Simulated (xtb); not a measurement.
## Run report: BH3Br (charge −1), geometry relaxation (part 1 of 3)

- system: BH3Br, charge −1
- method: GFN2-xTB (xtb 6.7.1 later snapshot)

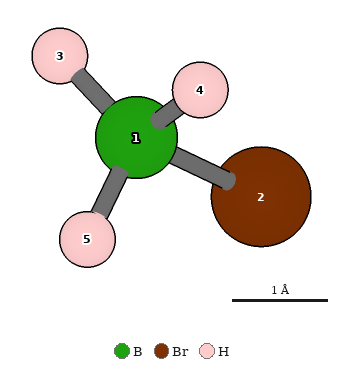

**Figure 1.** The starting structure (ball-and-stick view, seen at a tilt; atoms are numbered from 1 in the order of the input).

### The input (input.xyz)
```
5

B      0.05761    -0.00664    -0.16821
Br    -0.04006    -0.06911     1.83191
H      1.17581     0.12362    -0.66398
H     -0.60597     0.98842    -0.52188
H     -0.61425    -1.02743    -0.58050
```

### File input.inp
```
$chrg -1
$spin 0
$opt
   hessian=lindh-d2
$end
```

Run as:
```bash
xtb --opt normal -I input.inp --gfn2 -- input.xyz > out.txt
```

### Log
```
* xtb version 6.7.1
   ID    Z sym.   atoms
    1    5 B      1
    2   35 Br     2
    3    1 H      3-5

           -------------------------------------------------
          |                Calculation Setup                |
           -------------------------------------------------

          program call               : xtb --opt normal -I input.inp --gfn2 -- input.xyz
          coordinate file            : input.xyz
          omp threads                :                     1

           -------------------------------------------------
          |                 G F N 2 - x T B                 |
           -------------------------------------------------

      * Hamiltonian:
        H0-scaling (s, p, d)           1.850000    2.230000    2.230000
        zeta-weighting                 0.500000
      * Dispersion:
        s8                             2.700000
        a1                             0.520000
        a2                             5.000000
        s9                             5.000000
      * Repulsion:
        kExp                           1.500000    1.000000
        rExp                           1.000000
      * Coulomb:
        alpha                          2.000000
        third order                    shell-resolved
        anisotropic                    true
        a3                             3.000000
        a5                             4.000000
        cn-shift                       1.200000
        cn-exp                         4.000000
        max-rad                        5.000000

          ...................................................
          :                      SETUP                      :
          :.................................................:
          :  # basis functions                  17          :
          :  # atomic orbitals                  16          :
          :  # shells                            8          :
          :  # electrons                        14          :
          :  max. iterations                   250          :
          :  Hamiltonian                  GFN2-xTB          :
          :  restarted?                      false          :
          :  GBSA solvation                  false          :
          :  PC potential                    false          :
          :  electronic temp.          300.0000000     K    :
          :  accuracy                    1.0000000          :
          :  -> integral cutoff          0.2500000E+02      :
          :  -> integral neglect         0.1000000E-07      :
          :  -> SCF convergence          0.1000000E-05 Eh   :
          :  -> wf. convergence          0.1000000E-03 e    :
          :  Broyden damping             0.4000000          :
          :  net charge                         -1          :
          :  unpaired electrons                  0          :
          ...................................................

 iter      E             dE          RMSdq      gap      omega  full diag
   1     -6.8313450 -0.683134E+01  0.113E+01   10.03       0.0  T
   2     -7.0989894 -0.267644E+00  0.908E+00    8.04       1.0  T
   3     -7.1279706 -0.289812E-01  0.516E+00    8.69       1.0  T
   4     -7.1293152 -0.134453E-02  0.280E+00    8.37       1.0  T
   5     -7.1401162 -0.108011E-01  0.148E+00    8.67       1.0  T
   6     -7.1432608 -0.314452E-02  0.951E-01    8.54       1.0  T
   7     -7.1428499  0.410832E-03  0.713E-01    8.41       1.0  T
   8     -7.1441059 -0.125594E-02  0.900E-02    8.50       1.0  T
   9     -7.1441067 -0.819221E-06  0.461E-02    8.50       1.0  T
  10     -7.1441076 -0.942672E-06  0.127E-02    8.49       3.5  T
  11     -7.1441082 -0.548362E-06  0.273E-03    8.50      16.4  T
  12     -7.1441082 -0.230618E-08  0.251E-03    8.50      17.8  T
  13     -7.1441082 -0.174023E-07  0.525E-04    8.50      85.1  T
  14     -7.1441082  0.308957E-09  0.520E-04    8.50      85.9  T

   *** convergence criteria satisfied after 14 iterations ***

         #    Occupation            Energy/Eh            Energy/eV
      -------------------------------------------------------------
         1        2.0000           -0.6315250             -17.1847
         2        2.0000           -0.3097698              -8.4293
         3        2.0000           -0.2382840              -6.4840
         4        2.0000           -0.2304610              -6.2712
         5        2.0000           -0.2245862              -6.1113
         6        2.0000           -0.1947752              -5.3001
         7        2.0000           -0.1915893              -5.2134 (HOMO)
         8                          0.1206242               3.2824 (LUMO)
         9                          0.2551841               6.9439
        10                          0.2628509               7.1525
        11                          0.2735415               7.4434
        12                          0.2773565               7.5473
       ...                                ...                  ...
        16                          0.7552207              20.5506
      -------------------------------------------------------------
                  HL-Gap            0.3122135 Eh            8.4958 eV
             Fermi-level           -0.0354825 Eh           -0.9655 eV

 SCC (total)                   0 d,  0 h,  0 min,  0.002 sec
 SCC setup                      ...        0 min,  0.000 sec (  2.702%)
 Dispersion                     ...        0 min,  0.000 sec (  1.064%)
 classical contributions        ...        0 min,  0.000 sec (  0.244%)
 integral evaluation            ...        0 min,  0.000 sec ( 10.466%)
 iterations                     ...        0 min,  0.001 sec ( 64.629%)
 molecular gradient             ...        0 min,  0.000 sec ( 18.319%)
 printout                       ...        0 min,  0.000 sec (  2.048%)

         :::::::::::::::::::::::::::::::::::::::::::::::::::::
         ::                     SUMMARY                     ::
         :::::::::::::::::::::::::::::::::::::::::::::::::::::
         :: total energy              -7.123070771594 Eh    ::
         :: gradient norm              0.040224212900 Eh/a0 ::
         :: HOMO-LUMO gap              8.495763017512 eV    ::
         ::.................................................::
         :: SCC energy                -7.144108109338 Eh    ::
         :: -> isotropic ES            0.156952351974 Eh    ::
         :: -> anisotropic ES         -0.018599577046 Eh    ::
         :: -> anisotropic XC         -0.032235107963 Eh    ::
         :: -> dispersion             -0.003903503297 Eh    ::
         :: repulsion energy           0.021037337743 Eh    ::
         :: add. restraining           0.000000000000 Eh    ::
         :: total charge              -1.000000000000 e     ::
         :::::::::::::::::::::::::::::::::::::::::::::::::::::

      -----------------------------------------------------------
     |                   =====================                   |
     |                        A N C O P T                        |
     |                   =====================                   |
     |               Approximate Normal Coordinate               |
     |                Rational Function Optimizer                |
      -----------------------------------------------------------

          ...................................................
          :                      SETUP                      :
          :.................................................:
          :   optimization level            normal          :
          :   max. optcycles                   200          :
          :   ANC micro-cycles                  20          :
          :   degrees of freedom                 9          :
          :.................................................:
          :   RF solver                   davidson          :
          :   write xtbopt.log                true          :
          :   linear?                        false          :
          :   energy convergence         0.5000000E-05 Eh   :
          :   grad. convergence          0.1000000E-02 Eh/α :
          :   maximum RF displ.          1.0000000          :
          :   Hlow (freq-cutoff)         0.1000000E-01      :
          :   Hmax (freq-cutoff)         5.0000000          :
          :   S6 in model hess.         20.0000000          :
          ...................................................

generating ANC from exact Hessian ...
Using Lindh-Hessian
 Shifting diagonal of input Hessian by    0.0000000000000000
 Lowest  eigenvalues of input Hessian
    0.000000    0.000000    0.000000    0.000000    0.000000    0.000000
    0.012610    0.015333    0.027726    0.032818    0.034763    0.224508
    0.479208    0.568175    0.647646
 Highest eigenvalues
    0.032818    0.034763    0.224508    0.479208    0.568175    0.647646

........................................................................
.............................. CYCLE    1 ..............................
........................................................................

 iter      E             dE          RMSdq      gap      omega  full diag
   1     -7.1441082 -0.714411E+01  0.290E-05    8.50       0.0  T
   2     -7.1441082 -0.275246E-11  0.158E-05    8.50    2823.6  T
   3     -7.1441082 -0.752287E-12  0.391E-06    8.50   11447.2  T
     SCC iter.                  ...        0 min,  0.000 sec
     gradient                   ...        0 min,  0.000 sec
 * total energy  :    -7.1230708 Eh     change       -0.9796493E-09 Eh
   gradient norm :     0.0402228 Eh/α   predicted     0.0000000E+00 (-100.00%)
   displ. norm   :     0.5415680 α      lambda       -0.1350208E-01
   maximum displ.:     0.3677654 α      in ANC's #3, #2, #5, ...

........................................................................
.............................. CYCLE    2 ..............................
........................................................................

 iter      E             dE          RMSdq      gap      omega  full diag
   1     -7.1467761 -0.714678E+01  0.166E+00    8.45       0.0  T
   2     -7.1467962 -0.201439E-04  0.997E-01    8.44       1.0  T
   3     -7.1468132 -0.169380E-04  0.999E-02    8.44       1.0  T
   4     -7.1468164 -0.327242E-05  0.478E-02    8.44       1.0  T
   5     -7.1468175 -0.101939E-05  0.315E-02    8.44       1.4  T
   6     -7.1468181 -0.675288E-06  0.767E-03    8.44       5.8  T
   7     -7.1468182 -0.430686E-07  0.184E-03    8.44      24.3  T
   8     -7.1468182 -0.383729E-09  0.292E-04    8.44     153.1  T
   9     -7.1468182 -0.286233E-10  0.719E-05    8.44     621.8  T
     SCC iter.                  ...        0 min,  0.001 sec
     gradient                   ...        0 min,  0.000 sec
 * total energy  :    -7.1244129 Eh     change       -0.1342102E-02 Eh
   gradient norm :     0.0316741 Eh/α   predicted    -0.8731084E-02 ( 550.55%)
   displ. norm   :     0.2758493 α      lambda       -0.7266956E-02
   maximum displ.:     0.2040013 α      in ANC's #3, #2, #1, ...

........................................................................
.............................. CYCLE    3 ..............................
........................................................................

 iter      E             dE          RMSdq      gap      omega  full diag
   1     -7.1555488 -0.715555E+01  0.806E-01    8.61       0.0  T
   2     -7.1555569 -0.806481E-05  0.490E-01    8.61       1.0  T
   3     -7.1555624 -0.550467E-05  0.613E-02    8.60       1.0  T
   4     -7.1555633 -0.932088E-06  0.327E-02    8.61       1.4  T
   5     -7.1555638 -0.429162E-06  0.243E-02    8.61       1.8  T
   6     -7.1555642 -0.398208E-06  0.455E-03    8.61       9.8  T
   7     -7.1555642 -0.839251E-08  0.242E-03    8.61      18.5  T
   8     -7.1555642 -0.264811E-08  0.125E-03    8.61      35.8  T
   9     -7.1555642 -0.132704E-08  0.337E-04    8.61     132.8  T
  10     -7.1555642 -0.596714E-10  0.447E-05    8.61    1000.8  T
     SCC iter.                  ...        0 min,  0.001 sec
     gradient                   ...        0 min,  0.000 sec
 * total energy  :    -7.1280057 Eh     change       -0.3592844E-02 Eh
   gradient norm :     0.0065317 Eh/α   predicted    -0.3909957E-02 (   8.83%)
   displ. norm   :     0.2697195 α      lambda       -0.1165287E-02
   maximum displ.:     0.2586533 α      in ANC's #1, #4, #5, ...

........................................................................
.............................. CYCLE    4 ..............................
........................................................................

 iter      E             dE          RMSdq      gap      omega  full diag
   1     -7.1553106 -0.715531E+01  0.635E-01    8.51       0.0  T
   2     -7.1553161 -0.549765E-05  0.378E-01    8.51       1.0  T
   3     -7.1553213 -0.512634E-05  0.554E-02    8.51       1.0  T
   4     -7.1553226 -0.135750E-05  0.247E-02    8.52       1.8  T
   5     -7.1553229 -0.268540E-06  0.115E-02    8.51       3.9  T
   6     -7.1553230 -0.108175E-06  0.305E-03    8.52      14.6  T
   7     -7.1553230 -0.622236E-08  0.152E-03    8.51      29.5  T
   8     -7.1553230 -0.106120E-08  0.899E-04    8.52      49.7  T
   9     -7.1553230 -0.678251E-09  0.320E-04    8.52     139.8  T
     SCC iter.                  ...        0 min,  0.001 sec
     gradient                   ...        0 min,  0.000 sec
 * total energy  :    -7.1270813 Eh     change        0.9244108E-03 Eh
   gradient norm :     0.0127100 Eh/α   predicted    -0.6250306E-03 (-167.61%)
   displ. norm   :     0.1916083 α      lambda       -0.2286461E-02
   maximum displ.:     0.1864598 α      in ANC's #1, #2, #3, ...

........................................................................
.............................. CYCLE    5 ..............................
........................................................................

 iter      E             dE          RMSdq      gap      omega  full diag
   1     -7.1560152 -0.715602E+01  0.402E-01    8.53       0.0  T
   2     -7.1560183 -0.307710E-05  0.239E-01    8.53       1.0  T
   3     -7.1560210 -0.274418E-05  0.431E-02    8.54       1.0  T
   4     -7.1560215 -0.525179E-06  0.307E-02    8.54       1.5  T
   5     -7.1560221 -0.584896E-06  0.153E-02    8.54       2.9  T
   6     -7.1560223 -0.148782E-06  0.228E-03    8.54      19.6  T
   7     -7.1560223 -0.152124E-08  0.141E-03    8.54      31.7  T
   8     -7.1560223 -0.918578E-09  0.728E-04    8.54      61.4  T
   9     -7.1560223 -0.459777E-09  0.186E-04    8.54     240.2  T
     SCC iter.                  ...        0 min,  0.001 sec
     gradient                   ...        0 min,  0.000 sec
 * total energy  :    -7.1281715 Eh     change       -0.1090236E-02 Eh
   gradient norm :     0.0033607 Eh/α   predicted    -0.1185202E-02 (   8.71%)
   displ. norm   :     0.0940764 α      lambda       -0.2526882E-03
   maximum displ.:     0.0691773 α      in ANC's #5, #4, #2, ...

........................................................................
.............................. CYCLE    6 ..............................
........................................................................

 iter      E             dE          RMSdq      gap      omega  full diag
   1     -7.1557995 -0.715580E+01  0.333E-01    8.53       0.0  T
   2     -7.1558000 -0.525726E-06  0.201E-01    8.53       1.0  T
   3     -7.1558003 -0.276240E-06  0.131E-02    8.53       3.4  T
   4     -7.1558003 -0.331008E-07  0.546E-03    8.53       8.2  T
   5     -7.1558003 -0.992106E-08  0.411E-03    8.53      10.9  T
   6     -7.1558003 -0.111594E-07  0.132E-03    8.53      33.9  T
   7     -7.1558003 -0.122312E-08  0.471E-04    8.53      94.9  T
   8     -7.1558003 -0.843725E-10  0.229E-04    8.53     195.6  T
     SCC iter.                  ...        0 min,  0.000 sec
     gradient                   ...        0 min,  0.000 sec
 * total energy  :    -7.1280898 Eh     change        0.8171431E-04 Eh
   gradient norm :     0.0046786 Eh/α   predicted    -0.1274614E-03 (-255.98%)
   displ. norm   :     0.0619502 α      lambda       -0.2664609E-03
   maximum displ.:     0.0405812 α      in ANC's #5, #2, #4, ...

........................................................................
.............................. CYCLE    7 ..............................
........................................................................

 iter      E             dE          RMSdq      gap      omega  full diag
   1     -7.1560456 -0.715605E+01  0.213E-01    8.52       0.0  T
   2     -7.1560460 -0.430343E-06  0.128E-01    8.52       1.0  T
   3     -7.1560463 -0.279385E-06  0.140E-02    8.52       3.2  T
   4     -7.1560464 -0.540146E-07  0.778E-03    8.52       5.7  T
   5     -7.1560464 -0.295783E-07  0.611E-03    8.52       7.3  T
   6     -7.1560464 -0.334315E-07  0.125E-03    8.52      35.9  T
   7     -7.1560464 -0.779185E-09  0.640E-04    8.52      69.8  T
   8     -7.1560464 -0.146468E-09  0.315E-04    8.52     142.1  T
     SCC iter.                  ...        0 min,  0.000 sec
     gradient                   ...        0 min,  0.000 sec
 * total energy  :    -7.1282209 Eh     change       -0.1310562E-03 Eh
   gradient norm :     0.0010833 Eh/α   predicted    -0.1337420E-03 (   2.05%)
   displ. norm   :     0.0456295 α      lambda       -0.2232637E-04
   maximum displ.:     0.0311408 α      in ANC's #2, #3, #4, ...
```

Cost: the xtb run behind this (5 atoms in its input) needed 0.04 s of wall time on one thread of Arm Neoverse V1. The host was shared with other jobs.
